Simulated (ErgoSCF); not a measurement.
# C5H11ClO3 (2-chloro-1,1,1-trimethoxyethane) at 3 levels

We compute a comparison of 3 runs (HF/6-31G, UBP86/STO-3G, CAM-B3LYP/6-31+G) of C5H11ClO3 (2-chloro-1,1,1-trimethoxyethane). 

The results are computed with ErgoSCF 3.8.

3 further runs of the same task are left out: 1 that didn't finish, 2 set aside as unsound or not needed.

**1. The molecule**

The species is C5H11ClO3 (20 atoms), meant as a singlet with charge 0. As SMILES, `COC(CCl)(OC)OC`. The shape is that of a GFN2-xTB optimisation. This is one conformer, not always the lowest.

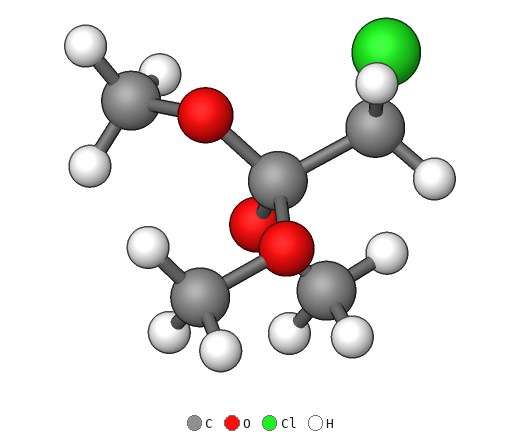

The structure, seen from a chosen angle (carbon grey, oxygen red, chlorine green, hydrogen white).

**2. A single-point energy at HF/6-31G (run 1)**

Contents of molecule.xyz:

```xyz
20

C     -0.803950     1.955610     0.247240
O     -0.384000     0.668510     0.665120
C      0.414160    -0.036630    -0.230990
C      1.691580     0.716490    -0.662850
Cl     2.539080     1.340790     0.750760
O     -0.252160    -0.268330    -1.443370
C     -1.367290    -1.145500    -1.357870
O      0.788570    -1.245890     0.351970
C      0.391660    -1.509010     1.688480
H     -1.121780     1.942400    -0.798150
H     -1.646540     2.207550     0.888200
H     -0.007540     2.691560     0.386320
H      2.341500     0.006070    -1.170070
H      1.443190     1.545500    -1.322660
H     -1.041230    -2.154180    -1.095090
H     -1.813830    -1.141880    -2.349050
H     -2.088890    -0.786480    -0.618530
H      0.819400    -2.484540     1.909620
H      0.793280    -0.759450     2.372990
H     -0.695210    -1.542560     1.787940
```

The run is started by

```bash
$ ergo -m molecule.xyz -e 'set_nthreads(1)' -e 'scf.max_number_of_iterations = 100' -e 'basis = "6-31G"' -e 'scf.use_diagonalization = 1' -e 'tmpdir = "."' -e 'scf.output_mulliken_pop = 1' -e 'use_6_d_functions = 1' -e 'run "HF"'
```

The log of the run:

```text
[...]
INMA  use_6_d_functions := 1
[...]
INSC Energy   1 =       -516.50125376924
[...]
INDE E_LUMO =          0.20973870786
[...]
INSC Energy  18 =       -879.56259320041  ( diff     -0.000000000003638 )
[...]
RESC CONVERGED after  18 iterations.
RESC FINAL ENERGY:       -879.56259320041
[...]
INSC SCF: dipole_moment_x [atomic units] =      -1.15141600
INSC SCF: dipole_moment_y [atomic units] =       0.09943256
INSC SCF: dipole_moment_z [atomic units] =      -0.20512210
[...]
```

Run time: 74 s. Hardware: 1 thread of Arm Neoverse V2, shared host; peak memory 0.26 GiB.

**3. A single-point energy at UBP86/STO-3G (run 2)**

Contents of input.ego:

```
# C5H11ClO3
set_nthreads(1)
scf.starting_guess_disturbance = 0.1
scf.use_diagonalization = 1
XC.type = "GC2"
scf.output_mulliken_pop = 1
scf.max_number_of_iterations = 150
scf.force_unrestricted = 1
tmpdir = "."
basis = "STO-3G"
molecule_inline
C     -1.51924532     3.69556731     0.46721589
O     -0.72565483     1.26330081     1.25689464
C      0.78264897    -0.06922067    -0.43650784
C      3.19662292     1.35396987    -1.25260496
Cl     4.79816581     2.53372589     1.41873079
O     -0.47651334    -0.50707021    -2.72757400
C     -2.58380363    -2.16468128    -2.56600241
O      1.49018133    -2.35439088     0.66512690
C      0.74013013    -2.85161562     3.19076477
H     -2.11985697     3.67060402    -1.50828491
H     -3.11150965     4.17166491     1.67845474
H     -0.01424853     5.08631125     0.73003900
H      4.42479372     0.01147064    -2.21111185
H      2.72723385     2.92057173    -2.49946516
H     -1.96763953    -4.07081022    -2.06942018
H     -3.42764194    -2.15784047    -4.43906115
H     -3.94743000    -1.48623180    -1.16885230
H      1.54844159    -4.69510015     3.60865880
H      1.49908194    -1.43515251     4.48430120
H     -1.31375650    -2.91501593     3.37871693
EOF
run "BP86"
```

The basis set STO-3G is read from a file made from the Basis Set Exchange's data (not shown).

The run is started by

```bash
$ ergo < input.ego
```

The log of the run:

```text
[...]
INDF Weighted mixed functional:
[...]
INSC Energy   1 =       -734.32615712130
[...]
INDE E_LUMO =          0.11544453161
[...]
INSC Energy  28 =       -872.49380484417  ( diff     -0.000000000001592 )
[...]
RESC CONVERGED after  28 iterations.
RESC FINAL ENERGY:       -872.49380484417
RESC FINAL <S2> =          0.00000000001
[...]
INSC SCF: dipole_moment_x [atomic units] =      -0.76172445
INSC SCF: dipole_moment_y [atomic units] =      -0.08083932
INSC SCF: dipole_moment_z [atomic units] =      -0.29304417
[...]
```

Run time: 33 s. Hardware: 1 thread of Arm Neoverse V2, shared host; peak memory 0.26 GiB.

**4. The energy at CAM-B3LYP/6-31+G (run 3)**

Contents of job.ego:

```
# C5H11ClO3, Camb3lyp
set_nthreads(1)
molecule_inline Angstrom
C       -0.803950       1.955610       0.247240
O       -0.384000       0.668510       0.665120
C        0.414160      -0.036630      -0.230990
C        1.691580       0.716490      -0.662850
Cl       2.539080       1.340790       0.750760
O       -0.252160      -0.268330      -1.443370
C       -1.367290      -1.145500      -1.357870
O        0.788570      -1.245890       0.351970
C        0.391660      -1.509010       1.688480
H       -1.121780       1.942400      -0.798150
H       -1.646540       2.207550       0.888200
H       -0.007540       2.691560       0.386320
H        2.341500       0.006070      -1.170070
H        1.443190       1.545500      -1.322660
H       -1.041230      -2.154180      -1.095090
H       -1.813830      -1.141880      -2.349050
H       -2.088890      -0.786480      -0.618530
H        0.819400      -2.484540       1.909620
H        0.793280      -0.759450       2.372990
H       -0.695210      -1.542560       1.787940
EOF
scf.output_mulliken_pop = 1
basis = "6-31+G"
XC.type = "HiCu"
tmpdir = "."
scf.max_number_of_iterations = 150
scf.use_diagonalization = 1
use_6_d_functions = 1
run "Camb3lyp"
```

The run is started by

```bash
$ ergo job.ego
```

The log of the run:

```text
[...]
INMA  use_6_d_functions := 1
[...]
INSC Energy   1 =       -446.70351304540
[...]
INDE E_LUMO =          0.03465179062
[...]
INSC Energy  19 =       -882.65302338278  ( diff     -0.000000000002956 )
[...]
RESC CONVERGED after  19 iterations.
RESC FINAL ENERGY:       -882.65302338278
[...]
INSC SCF: dipole_moment_x [atomic units] =      -1.04233425
INSC SCF: dipole_moment_y [atomic units] =       0.09531966
INSC SCF: dipole_moment_z [atomic units] =      -0.15764247
[...]
```

It took 5.3 min on 1 thread of Arm Neoverse V2, shared host; peak memory 0.27 GiB.

**5. All runs side by side**

| run | level | Cartesian functions | iteration cap | energy (Eh) | dipole moment (D) | wall time |
| --- | --- | --- | --- | --- | --- | --- |
| 1 | HF/6-31G | yes | 100 | -879.562593 | 2.98 | 74 s |
| 2 | UBP86/STO-3G | no | 150 | -872.493805 | 2.08 | 33 s |
| 3 | CAM-B3LYP/6-31+G | yes | 150 | -882.653023 | 2.69 | 5.3 min |

**6. Results**

| quantity | value |
| --- | --- |
| run 3: total energy | -882.65302 Eh |
| run 3: dipole moment | 2.69 D |

In words: The dipole moment (its size) runs from 2.08 D (UBP86/STO-3G) to 2.98 D (HF/6-31G). The two ends differ in method and basis. Totals of different functionals can't be ranked against each other. In run 2 the basis is minimal, so the values are rough. All runs together took 7.1 min, the longest 5.3 min.
